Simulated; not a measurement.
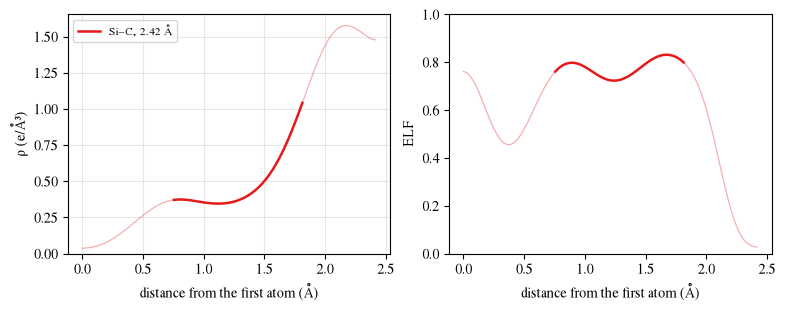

Figure 1: SiC. Valence charge density (pseudo) and ELF along straight lines between neighbouring atoms. Thin, pale parts lie inside the atomic spheres.

Space group Fm-3m; a generated structure, not necessarily the stable one; computed pressure about −38 GPa in this cell.

Theory: Kohn-Sham DFT of a periodic cell, PBE, built-in PAW.

In a PAW calculation such maps are meaningful between the atoms, not at the nuclei.

### What can be read from the curves?

Si–C (2.42 Å): ρ is about 0.35 e/Å³ halfway; the ELF peaks at about 0.85 between the atoms.

Timing: the PBE single point behind this (2 atoms in its input) took 0.54 s of wall time on 2 threads of Arm Neoverse V2, with a peak memory of 0.26 GiB. The host was shared with other jobs. The program was a development build.
